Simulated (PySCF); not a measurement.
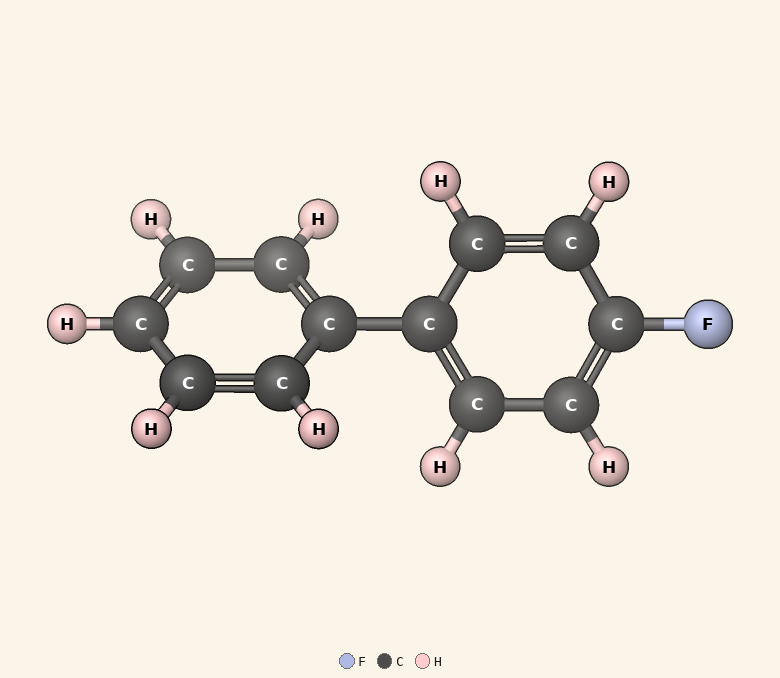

Orthographic view. Atoms fade into the background with distance from the viewer. Computed geometry: GFN2-xTB optimisation. No frequency run is at hand to confirm it as a minimum.

> Write the InChI string.

InChI=1S/C12H9F/c13-12-8-6-11(7-9-12)10-4-2-1-3-5-10/h1-9H

Run time: the PBE0-D3(BJ)/def2-SVP geometry optimisation behind this (22 atoms in its input) took 66 s (wall time) on 2 threads of Arm Neoverse V2, with a peak memory of 1.2 GiB. The host was shared with other jobs.
